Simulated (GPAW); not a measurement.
# Charge redistribution in CuAu₃

CuAu₃, cubic, space group Pm3̄m (No. 221); a = 4.070 Å. Plotted is the PBE density from GPAW (a 450 eV cutoff and 6 × 6 × 6 k-points) minus the superposed densities of free spherical atoms, in a plane that holds the shortest Au–Au distance. The cell and the atoms were relaxed with PBE first. Red marks more electrons than in the free atoms, blue fewer; grey discs hide the 0.65 Å about each nucleus in or near the plane. Values under −0.08 e/Å³, found near nuclei, share the last colour.

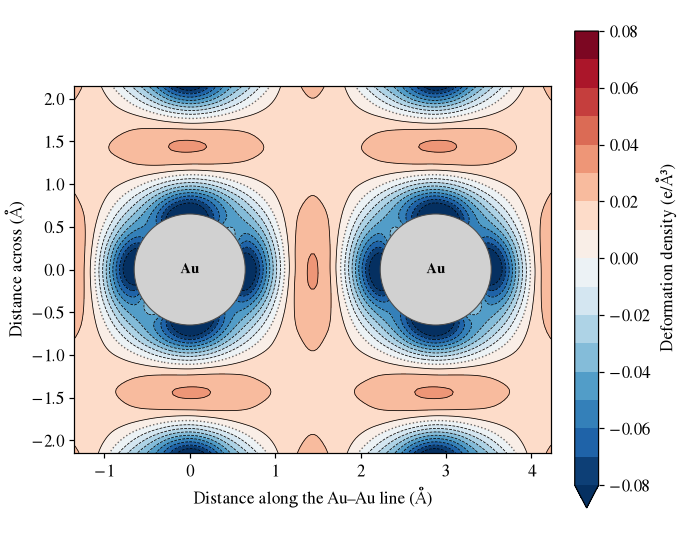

The two atoms are 2.88 Å apart, and the deformation density between them is highest about halfway, at 0.034 e/Å³. There is no strong ridge between the nuclei, as is usual for metals, whose bonding electrons are spread over the whole crystal. In the whole cell, more than half an ångström from the nuclei, the deformation density runs from −0.139 to 0.037 e/Å³.

Values given without a source come from calculations.

The run (GPAW, SCF and density, PBE, CuAu3, 4 atoms, k-mesh 6×6×6, cutoff 450 eV) took 14 s on 4 MPI ranks of Arm Neoverse N1, shared host.
